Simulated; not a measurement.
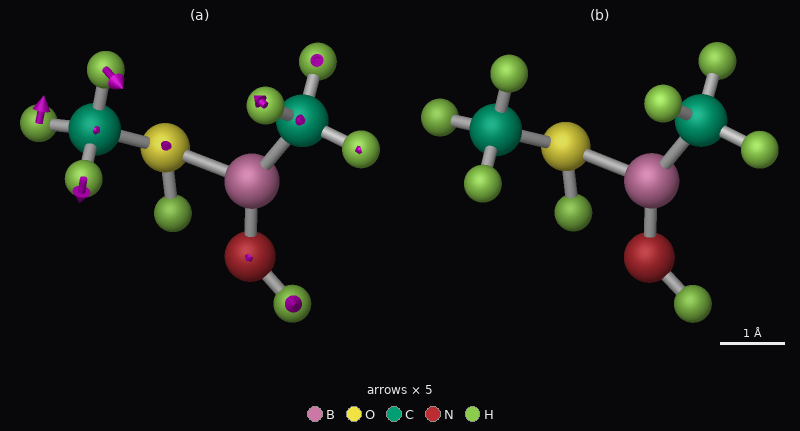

The structure of C2H8BNO before (left) and after (right) a constrained relaxation, at one scale. The purple arrows give the displacements, 5 times their true length.

The picture is a ball-and-stick view, seen at a tilt.

The reaction that was planned forms O2–H5 and breaks B1–O2, N4–H5 (atoms numbered from 1 in input order).

Computed with RKS PBE0-D4/def2-SVP. Set-up: held fixed: the distance between atoms 2 (O) and 5 (H), the distance between atoms 1 (B) and 2 (O), the distance between atoms 4 (N) and 5 (H), counting from 1; force threshold 0.04 eV/Å; at most 150 steps.

### What changed between the two?

Over 5 geometry steps the energy falls by 2.89 kJ/mol. The largest force component left free by the constraints goes from 0.7 to 0.032 eV/Å. The atom that moves furthest after the best rigid fit is an H atom (0.13 Å). Largest moves by element: H 0.13 Å, C 0.03 Å, O 0.03 Å, N 0.02 Å, B 0.01 Å. Some distances before and after: B–C 1.579 → 1.563 Å, B–N 1.334 → 1.345 Å, C–H 1.094 → 1.103 Å, H–N 1.006 → 1.010 Å. Among the angles between lasting bonds that change: B–N–H 132.0° → 128.7°, B–O–C 121.6° → 119.5°.

The PBE0-D4/def2-SVP run behind this (13 atoms in its input) took 7 s on 8 threads of Arm Neoverse V1. Launch command: `dft run in.yaml --threads 8 --pin off --events-out ev --progress --plain --max-ram 19148MiB`. The host was shared, and the program was a development build.
